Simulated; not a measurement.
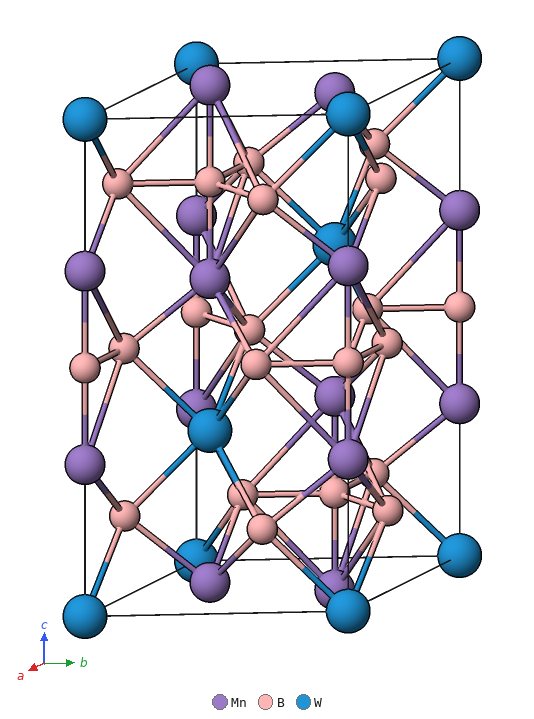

The image is a ball-and-stick drawing of a crystal, viewed slightly off an axis. The outline marks the conventional unit cell. Cell: a = 4.92 Å, b = 4.92 Å, c = 9.51 Å, α = 90.00°, β = 90.00°, γ = 120.00°.

Origin of the cell: a random cell made by a generator, so it need not be a real form of the compound. Earlier steps of the study may have refined or changed the cell and positions. A calculation with the program used it as input.

Describe the arrangement of the atoms.

Answer. Chemical formula Mn2B4W. Space group: R32 (No. 155). Lattice: rhombohedral (trigonal R). One cell contains 6 Mn, 12 B, 3 W, 21 atoms in all. About every Mn there are seven B at about 1.9 to 2.5 Å. W is surrounded by six B in a distorted trigonal prismatic arrangement at about 2.3 Å. B takes two kinds of site: 9e with four Mn, two W and one B (about 2.1 to 2.5 Å to Mn, 2.3 Å to W, 1.7 Å to B); 3b with three B and two Mn in a distorted trigonal bipyramidal arrangement (about 1.7 Å to B, 1.9 Å to Mn). Not all metal-metal contacts are counted. The bonds build a three-dimensional framework.

Electronic-structure method: unnamed code, DFT PBE, scalar-relativistic, plane waves, PAW. Parameters: cutoff 420 eV, k-points about 0.13 Å⁻¹ apart, Gaussian smearing of 0.1 eV, no spin polarisation (a spin-restricted run, not always the ground state).

What is the band gap, if any?

Answer. A metal: bands cross the Fermi level.

Predict the Bader charges.

Answer. Mn +0.45 e; B -0.46 e; W +0.92 e.

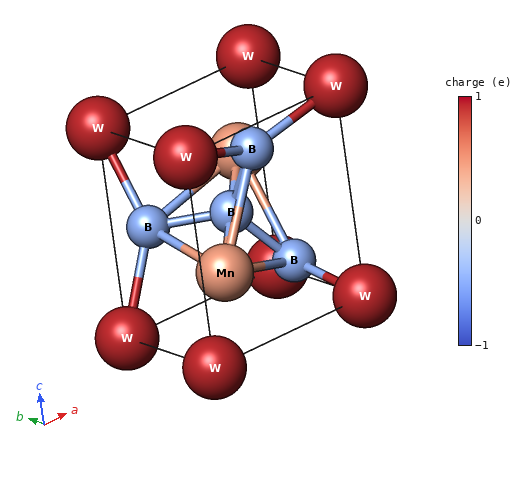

The atoms coloured by those charges. The run's cell of 7 atoms is drawn, so axes and origin can differ from the first picture.

Is this the optimised geometry for these settings?

Answer. Yes. All forces vanish to within 0.01 eV/Å. The pressure is 0.0 GPa, close to zero.

The PBE single point behind this (7 atoms in its input) took 72 s on 4 threads of Intel Xeon at 2.7 GHz, with a peak memory of 0.96 GiB. Command: `dft run input.yaml --threads 4 --pin off --max-ram 8192MiB --backend cpu --events-out ev --progress --plain --runs-dir out`. The host was shared, and the program was a development build.
